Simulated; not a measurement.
Geometry relaxation, with input and output: C2H3NSi

System: C2H3NSi.
Method: UKS revPBE-D4/def2-SVP.

It belongs to a series of runs on one base structure; here: end point A relaxed. Figures and captions count atoms from 1; the log counts them from 0 in places.

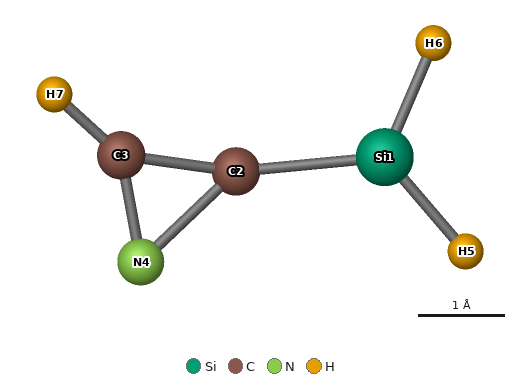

Figure 1. The starting structure (ball-and-stick view, seen on its broad side; atoms are numbered from 1 in the order of the input). Bond lengths as drawn: C–C 1.39 Å, C–H 1.07 Å, C–N 1.26 to 1.55 Å, C–Si 1.74 Å and H–Si 1.45 Å.

The input
```yaml
crystal:
  periodic: [false, false, false]
  atoms:
    - { symbol: Si, position_ang: [-0.70255, 1.15035, -0.47113] }
    - { symbol: C, position_ang: [-0.03196, -0.35084, 0.11249] }
    - { symbol: C, position_ang: [0.93876, -1.21714, 0.60882] }
    - { symbol: "N", position_ang: [0.44327, -1.72517, -0.43747] }
    - { symbol: H, position_ang: [-1.53709, 1.27436, -1.65107] }
    - { symbol: H, position_ang: [-0.75919, 2.27055, 0.45437] }
    - { symbol: H, position_ang: [1.64876, -1.40211, 1.38399] }
magnetization:
  spin_polarized: true
basis:
  gaussian: { orbitals: def2-SVP }
hamiltonian:
  xc: revpbe
  dispersion: d4
relax:
  f_tol: 0.02
  max_steps: 50
```

Machine: 2 threads of Intel Xeon @ 2.50GHz (Skylake/Cascade Lake), 16 GiB of memory available, shared host.

Run as:
```bash
dft run input.yaml --threads 2 --pin off --max-ram 3072MiB --backend cpu --events-out ev --progress --plain --runs-dir out
```

Log
```
The last accepted step is kept in [file] (removed where the run ends without a failure and the disk answers)
Engine: dft, x86_64-unknown-linux-gnu
Functional definition: revPBE
  parameter kappa = 1.245
  parameter beta = 0.06672455060314922
  exchange = pbe_x(kappa = kappa, mu = beta*pi^2/3)
  correlation = pbe_c(beta = beta)
858 factors; their error is unknown
mean field evaluation 1: about -11470.0814 eV, gradient 3.7e1 eV
mean field evaluation 2: about -11417.8837 eV, gradient 9.7e1 eV
mean field evaluation 4: about -11476.2553 eV, gradient 2.3e1 eV
mean field evaluation 8: about -11478.5833 eV, gradient 1.4e-1 eV
mean field evaluation 16: about -11478.5169 eV, gradient 2.2e-4 eV
mean field -11478.51693874 eV, -421.8277170803 hartree, gradient 2.6e-5 eV, S^2 0.000000; 1 other end points of the search recorded, 0 dependent functions left out
the calculation of the forces begins
reference -11478.51697570 eV, -421.8277184388 hartree; 18, 18 occupied and 57, 57 virtual orbitals, 858 factors
relax step   1: F+E_penalty+E_count = -11478.96776308 eV  Δ(F+E_penalty+E_count) = +0.000e0 eV  max|allowed force component| = 1.027e0 eV/Å  Δτ_max = 0.0000 Å  (44 SCF iters, accepted)
these checks for a lower state are left out or cut short: starts, cluster_reference, orbital_swaps, neighbouring_geometries, increment
858 factors; their error is unknown
mean field -11478.64909032 eV, -421.8325735615 hartree, gradient 1.4e-5 eV, S^2 0.000000; 0 other end points of the search recorded, 0 dependent functions left out
the calculation of the forces begins
reference -11478.64912718 eV, -421.8325749160 hartree; 18, 18 occupied and 57, 57 virtual orbitals, 858 factors
relax step   2: F+E_penalty+E_count = -11479.09850835 eV  Δ(F+E_penalty+E_count) = -1.307e-1 eV  max|allowed force component| = 5.393e-1 eV/Å  Δτ_max = 0.0784 Å  (35 SCF iters, accepted)
these checks for a lower state are left out or cut short: starts, cluster_reference, orbital_swaps, neighbouring_geometries, increment
858 factors; their error is unknown
mean field evaluation 32: about -11478.7276 eV, gradient 3.2e-1 eV
mean field -11478.66158409 eV, -421.8330326990 hartree, gradient 1.3e-5 eV, S^2 0.000000; 0 other end points of the search recorded, 0 dependent functions left out
the calculation of the forces begins
reference -11478.66162192 eV, -421.8330340891 hartree; 18, 18 occupied and 57, 57 virtual orbitals, 858 factors
relax step   3: F+E_penalty+E_count = -11479.11113932 eV  Δ(F+E_penalty+E_count) = -1.263e-2 eV  max|allowed force component| = 1.333e0 eV/Å  Δτ_max = 0.1875 Å  (43 SCF iters, accepted)
these checks for a lower state are left out or cut short: starts, cluster_reference, orbital_swaps, neighbouring_geometries, increment
858 factors; their error is unknown
mean field -11478.49431095 eV, -421.8268855245 hartree, gradient 1.8e-5 eV, S^2 0.000000; 0 other end points of the search recorded, 0 dependent functions left out
the calculation of the forces begins
reference -11478.49434871 eV, -421.8268869122 hartree; 18, 18 occupied and 57, 57 virtual orbitals, 858 factors
relax step   4: F+E_penalty+E_count = -11478.94372287 eV  Δ(F+E_penalty+E_count) = +1.674e-1 eV  max|allowed force component| = 4.127e0 eV/Å  Δτ_max = 0.1296 Å  (41 SCF iters, rejected (line search))
these checks for a lower state are left out or cut short: starts, cluster_reference, orbital_swaps, neighbouring_geometries, increment
858 factors; their error is unknown
mean field -11478.71340605 eV, -421.8349371211 hartree, gradient 1.2e-5 eV, S^2 0.000000; 0 other end points of the search recorded, 0 dependent functions left out
the calculation of the forces begins
reference -11478.71344374 eV, -421.8349385059 hartree; 18, 18 occupied and 57, 57 virtual orbitals, 858 factors
relax step   5: F+E_penalty+E_count = -11479.16358796 eV  Δ(F+E_penalty+E_count) = -5.245e-2 eV  max|allowed force component| = 1.680e-1 eV/Å  Δτ_max = 0.0630 Å  (36 SCF iters, accepted)
these checks for a lower state are left out or cut short: starts, cluster_reference, orbital_swaps, neighbouring_geometries, increment
858 factors; their error is unknown
mean field -11478.70157603 eV, -421.8345023757 hartree, gradient 7.5e-6 eV, S^2 0.000000; 0 other end points of the search recorded, 0 dependent functions left out
the calculation of the forces begins
reference -11478.70161357 eV, -421.8345037555 hartree; 18, 18 occupied and 57, 57 virtual orbitals, 858 factors
relax step   6: F+E_penalty+E_count = -11479.15219365 eV  Δ(F+E_penalty+E_count) = +1.139e-2 eV  max|allowed force component| = 2.075e-1 eV/Å  Δτ_max = 0.1000 Å  (35 SCF iters, rejected (line search))
these checks for a lower state are left out or cut short: starts, cluster_reference, orbital_swaps, neighbouring_geometries, increment
858 factors; their error is unknown
mean field evaluation 64: about -11478.7151 eV, gradient 1.8e-4 eV
mean field -11478.71505543 eV, -421.8349977347 hartree, gradient 1.2e-5 eV, S^2 0.000000; 0 other end points of the search recorded, 0 dependent functions left out
the calculation of the forces begins
reference -11478.71509320 eV, -421.8349991224 hartree; 18, 18 occupied and 57, 57 virtual orbitals, 858 factors
relax step   7: F+E_penalty+E_count = -11479.16569542 eV  Δ(F+E_penalty+E_count) = -2.107e-3 eV  max|allowed force component| = 2.939e-2 eV/Å  Δτ_max = 0.0248 Å  (36 SCF iters, accepted)
these checks for a lower state are left out or cut short: starts, cluster_reference, orbital_swaps, neighbouring_geometries, increment
858 factors; their error is unknown
mean field -11478.71543708 eV, -421.8350117601 hartree, gradient 1.3e-5 eV, S^2 0.000000; 0 other end points of the search recorded, 0 dependent functions left out
the calculation of the forces begins
reference -11478.71547483 eV, -421.8350131472 hartree; 18, 18 occupied and 57, 57 virtual orbitals, 858 factors
relax step   8: F+E_penalty+E_count = -11479.16585392 eV  Δ(F+E_penalty+E_count) = -1.585e-4 eV  max|allowed force component| = 2.238e-2 eV/Å  Δτ_max = 0.0050 Å  (37 SCF iters, accepted)
these checks for a lower state are left out or cut short: starts, cluster_reference, orbital_swaps, neighbouring_geometries, increment
858 factors; their error is unknown
mean field -11478.71567586 eV, -421.8350205349 hartree, gradient 1.3e-5 eV, S^2 0.000000; 0 other end points of the search recorded, 0 dependent functions left out
the calculation of the forces begins
reference -11478.71571359 eV, -421.8350219214 hartree; 18, 18 occupied and 57, 57 virtual orbitals, 858 factors
relax step   9: F+E_penalty+E_count = -11479.16585981 eV  Δ(F+E_penalty+E_count) = -5.896e-6 eV  max|allowed force component| = 3.975e-2 eV/Å  Δτ_max = 0.0055 Å  (38 SCF iters, accepted)
these checks for a lower state are left out or cut short: starts, cluster_reference, orbital_swaps, neighbouring_geometries, increment
858 factors; their error is unknown
mean field -11478.71561868 eV, -421.8350184337 hartree, gradient 1.6e-5 eV, S^2 0.000000; 0 other end points of the search recorded, 0 dependent functions left out
the calculation of the forces begins
reference -11478.71565642 eV, -421.8350198204 hartree; 18, 18 occupied and 57, 57 virtual orbitals, 858 factors
relax step  10: F+E_penalty+E_count = -11479.16588619 eV  Δ(F+E_penalty+E_count) = -2.638e-5 eV  max|allowed force component| = 2.330e-3 eV/Å  Δτ_max = 0.0019 Å  (29 SCF iters, accepted)
858 factors; their error is unknown
mean field evaluation 96: about -11478.7848 eV, gradient 2.6e-1 eV
```

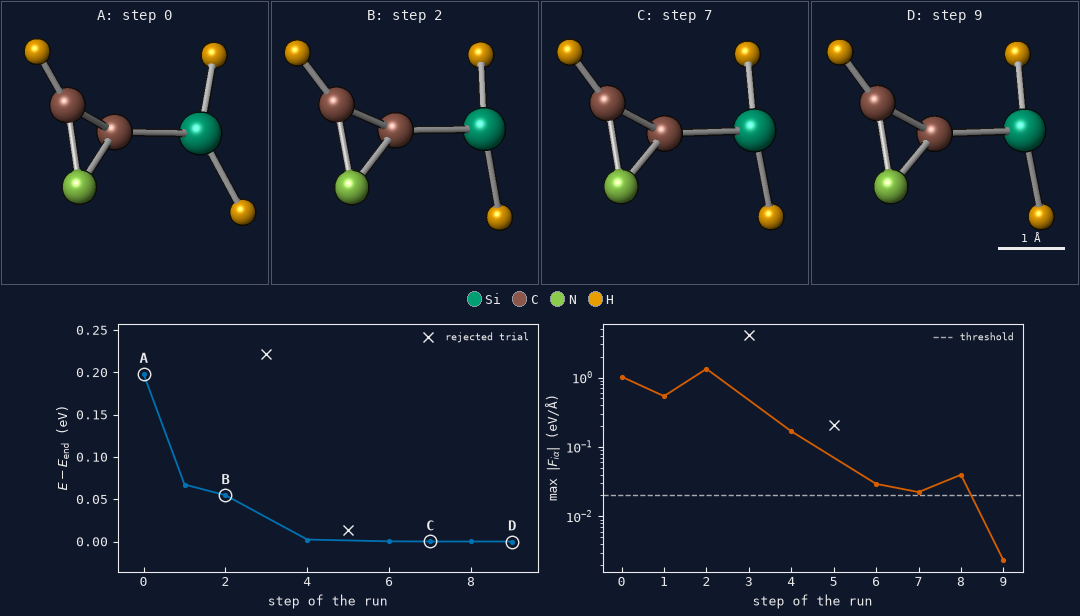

Figure 2. Frames of the relaxation (ball-and-stick view, seen at a tilt) above the curves, on which the letters mark them (the first geometry is step 0 here and step 1 in the log).

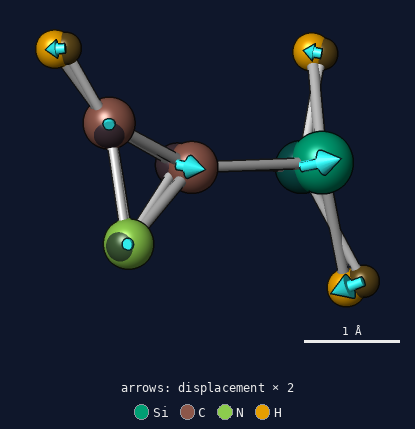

Figure 3. Start (faint) and end (solid) with the displacements as teal arrows, magnified 2 times (ball-and-stick view, seen at a tilt). The two geometries are laid on each other by the best rigid fit. The energy falls by 0.198 eV in 9 geometry steps. Largest force component: 1 eV/Å at the start, 0.0023 eV/Å at the end. The line search rejected the trial steps at points 3, 5 (counted from 0) and went back. The atom that moves furthest after the best rigid fit is Si1 (0.25 Å). By element the largest moves are Si 0.25 Å, H 0.20 Å, C 0.17 Å, N 0.05 Å. Among the contacts that change: C2–N4 1.555 → 1.496 Å, Si1–H5 1.451 → 1.501 Å, C3–H7 1.067 → 1.101 Å, C3–N4 1.264 → 1.291 Å. Among the angles that change: C2–Si1–H5 124.5° → 112.9°, C2–C3–H7 146.1° → 153.8°, C2–Si1–H6 117.7° → 111.2°. (Atoms are counted from 1 in the order of the input.)

```
mean field -11478.71561868 eV, -421.8350184337 hartree, gradient 1.6e-5 eV, S^2 0.000000; 2 other end points of the search recorded, 0 dependent functions left out
the calculation of the forces begins
reference -11478.71565642 eV, -421.8350198204 hartree; 18, 18 occupied and 57, 57 virtual orbitals, 858 factors
Total energy: -11479.16592392 eV, -421.8515668461 hartree
Atom 0 at    -0.526897     1.271687    -0.602943 Å, force    -0.000254    -0.001003    -0.001656 eV/Å
Atom 1 at     0.057906    -0.289107    -0.023162 Å, force     0.000733    -0.000381     0.002330 eV/Å
Atom 2 at     0.914119    -1.181489     0.642373 Å, force    -0.000684     0.000140    -0.002265 eV/Å
Atom 3 at     0.414818    -1.681965    -0.437611 Å, force     0.000653    -0.000370     0.000590 eV/Å
Atom 4 at    -1.663976     1.146054    -1.574213 Å, force     0.000542     0.000185     0.000369 eV/Å
Atom 5 at    -0.790260     2.210827     0.538662 Å, force     0.000167     0.000244     0.001096 eV/Å
Atom 6 at     1.594290    -1.476008     1.456894 Å, force    -0.001157     0.001186    -0.000463 eV/Å
Dipole moment:     0.272689    -0.046831     0.387155 e Å
```

Trajectory as extended XYZ (Å, eV, eV/Å), 10 frames, from step=1 to step=10
```
7
Properties=species:S:1:pos:R:3:forces:R:3 step=1 energy=-11478.96776
Si   -0.7026    1.1503   -0.4711    0.7044  -0.6203   0.3771
C    -0.0320   -0.3508    0.1125   -0.1911   0.4693  -1.0269
C     0.9388   -1.2171    0.6088   -0.2258   0.5508   0.7890
N     0.4433   -1.7252   -0.4375   -0.6107  -0.3333  -0.9211
H    -1.5371    1.2744   -1.6511   -0.5649  -0.1682  -0.6316
H    -0.7592    2.2706    0.4544   -0.0852   0.5351   0.5749
H     1.6488   -1.4021    1.3840    0.9734  -0.4334   0.8387
7
Properties=species:S:1:pos:R:3:forces:R:3 step=2 energy=-11479.09851
Si   -0.6454    1.1871   -0.5018    0.1497   0.0476   0.0126
C     0.0065   -0.3173    0.0752    0.1748  -0.2616  -0.5393
C     0.9313   -1.2217    0.6192   -0.0880   0.3616   0.4600
N     0.4364   -1.7129   -0.4519   -0.2758   0.1051  -0.1657
H    -1.5947    1.2214   -1.6460   -0.1281  -0.1188  -0.0618
H    -0.7761    2.2895    0.4847   -0.0581   0.0964   0.1715
H     1.6421   -1.4461    1.4205    0.2254  -0.2303   0.1226
7
Properties=species:S:1:pos:R:3:forces:R:3 step=3 energy=-11479.11114
Si   -0.5013    1.2672   -0.5910   -0.9375   0.7357  -0.3314
C     0.0910   -0.2552    0.0037    0.4696  -1.3331   0.1614
C     0.9222   -1.2136    0.6286   -0.0250   0.3701   0.1740
N     0.4254   -1.6872   -0.4605   -0.1235   0.4766   0.1534
H    -1.6930    1.1309   -1.5586    0.5632  -0.0077   0.2884
H    -0.8278    2.2697    0.5069    0.2046  -0.2393  -0.1609
H     1.5834   -1.5118    1.4709   -0.1514  -0.0024  -0.2850
7
Properties=species:S:1:pos:R:3:forces:R:3 step=4 energy=-11478.94372 accepted=F
Si   -0.5462    1.2864   -0.6044    0.7637  -0.9451   0.1174
C     0.0637   -0.3437   -0.0478   -1.6058   4.1273   0.1034
C     0.9353   -1.1557    0.6657   -0.2646  -0.6472  -0.5800
N     0.3302   -1.6576   -0.3794    1.0296  -2.3005  -0.1910
H    -1.6240    1.1687   -1.6410   -0.1771  -0.0294   0.1706
H    -0.8025    2.1684    0.5835   -0.0810  -0.0549  -0.0349
H     1.6434   -1.4665    1.4234    0.3352  -0.1502   0.4144
7
Properties=species:S:1:pos:R:3:forces:R:3 step=5 energy=-11479.16359
Si   -0.5341    1.2717   -0.5996    0.0063   0.0311   0.0462
C     0.0638   -0.2794   -0.0141    0.0797  -0.1680  -0.0194
C     0.9130   -1.1893    0.6418   -0.0521   0.1177  -0.0745
N     0.4311   -1.6691   -0.4548   -0.0481   0.0570   0.0731
H    -1.6725    1.1245   -1.5662    0.0156   0.0241  -0.0007
H    -0.7820    2.2332    0.5301   -0.0250  -0.0372  -0.0341
H     1.5807   -1.4916    1.4628    0.0236  -0.0247   0.0094
7
Properties=species:S:1:pos:R:3:forces:R:3 step=6 energy=-11479.15219 accepted=F
Si   -0.5238    1.2736   -0.5873   -0.0416   0.0728  -0.0955
C     0.0577   -0.2859   -0.0130    0.0024   0.0664   0.0855
C     0.9344   -1.1744    0.6284   -0.1961  -0.1650   0.1088
N     0.3513   -1.6955   -0.4007    0.2075  -0.0028  -0.0602
H    -1.6181    1.1506   -1.6062   -0.0678   0.0005   0.0424
H    -0.8304    2.2069    0.5495    0.0698  -0.0030  -0.0274
H     1.6290   -1.4753    1.4294    0.0258   0.0310  -0.0537
7
Properties=species:S:1:pos:R:3:forces:R:3 step=7 energy=-11479.16569
Si   -0.5246    1.2732   -0.6042    0.0164   0.0205   0.0170
C     0.0589   -0.2851   -0.0183    0.0047  -0.0180  -0.0193
C     0.9141   -1.1816    0.6420   -0.0002  -0.0141  -0.0004
N     0.4128   -1.6765   -0.4398    0.0068  -0.0054   0.0180
H    -1.6620    1.1391   -1.5706   -0.0286  -0.0008  -0.0294
H    -0.7925    2.2117    0.5356   -0.0034   0.0171   0.0135
H     1.5933   -1.4809    1.4554    0.0043   0.0007   0.0007
7
Properties=species:S:1:pos:R:3:forces:R:3 step=8 energy=-11479.16585
Si   -0.5263    1.2723   -0.6031   -0.0010   0.0109   0.0035
C     0.0584   -0.2873   -0.0209    0.0045  -0.0042   0.0019
C     0.9142   -1.1819    0.6423    0.0033   0.0119   0.0138
N     0.4134   -1.6791   -0.4381   -0.0024  -0.0224  -0.0154
H    -1.6630    1.1427   -1.5740   -0.0033   0.0022  -0.0020
H    -0.7912    2.2118    0.5380   -0.0012   0.0016  -0.0015
H     1.5945   -1.4786    1.4559    0.0001   0.0000  -0.0004
7
Properties=species:S:1:pos:R:3:forces:R:3 step=9 energy=-11479.16586
Si   -0.5273    1.2713   -0.6030    0.0009  -0.0057  -0.0051
C     0.0580   -0.2897   -0.0240    0.0019  -0.0075   0.0028
C     0.9142   -1.1813    0.6427   -0.0158  -0.0169  -0.0397
N     0.4155   -1.6832   -0.4378    0.0146   0.0263   0.0393
H    -1.6647    1.1478   -1.5742    0.0028  -0.0022   0.0008
H    -0.7899    2.2104    0.5386    0.0004   0.0023   0.0054
H     1.5943   -1.4753    1.4576   -0.0047   0.0037  -0.0034
7
Properties=species:S:1:pos:R:3:forces:R:3 step=10 energy=-11479.16589
Si   -0.5269    1.2717   -0.6029   -0.0003  -0.0010  -0.0017
C     0.0579   -0.2891   -0.0232    0.0007  -0.0004   0.0023
C     0.9141   -1.1815    0.6424   -0.0007   0.0001  -0.0023
N     0.4148   -1.6820   -0.4376    0.0007  -0.0004   0.0006
H    -1.6640    1.1461   -1.5742    0.0005   0.0002   0.0004
H    -0.7903    2.2108    0.5387    0.0002   0.0002   0.0011
H     1.5943   -1.4760    1.4569   -0.0012   0.0012  -0.0005
```

Results in brief

| quantity | value |
| --- | --- |
| outcome | converged |
| total energy | −11479.1659 eV |
| mean-field energy | −11478.7157 eV |
| largest force (length of the vector) at the end | 0.002 eV/Å |
| wall time | 18 s (CPU time 35 s) |
| peak memory | 0.17 GiB |
